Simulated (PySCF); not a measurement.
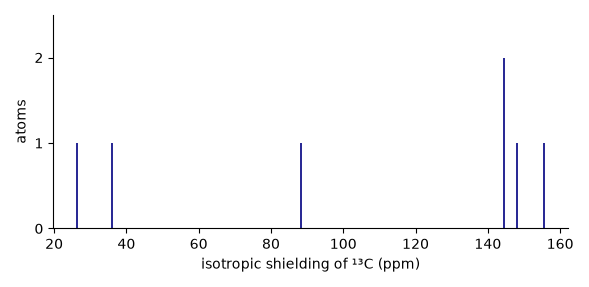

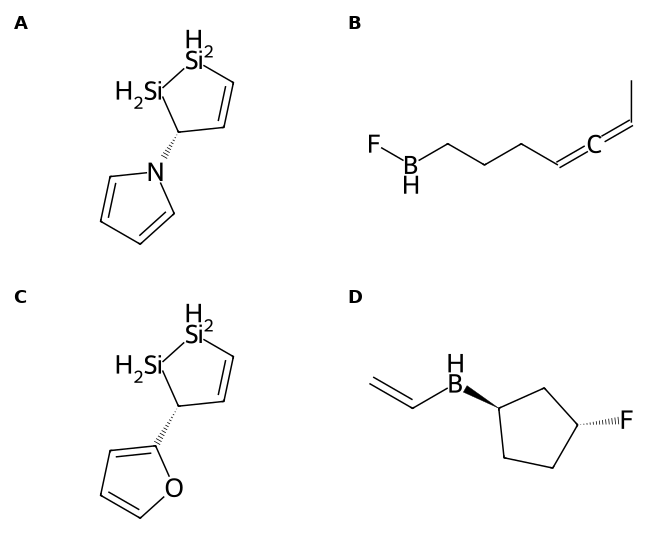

The sticks are computed shieldings of one of the molecules, for one fixed geometry (GFN2-xTB) with near-equal lines merged to their mean. Low shielding means a high chemical shift. Method: GIAO PBE0/pcSseg-1 NMR shielding, non-relativistic, gas phase (PySCF 2.14.0).

Which molecule gives this pattern?

Answer. D, `C=CB[C@@H]1CC[C@@H](F)C1`. Its 7 C atoms give lines at 26.2, 36.0, 88.4, 144.5 (2 atoms), 148.0, 155.6 ppm.

The geometry is semi-empirical. Around B, Si such bond lengths and angles can be off by a tenth of an ångström or more and by several degrees, and values that hang on the shape move with them.

Run times: 4 timed runs behind this (PBE0/pcSseg-1 NMR shielding; inputs of 20 to 21 atoms) needed 42 to 65 s of wall time each, on one thread of Arm Neoverse V1 or Arm Neoverse V2. The hosts were shared with other jobs, which can slow a run.
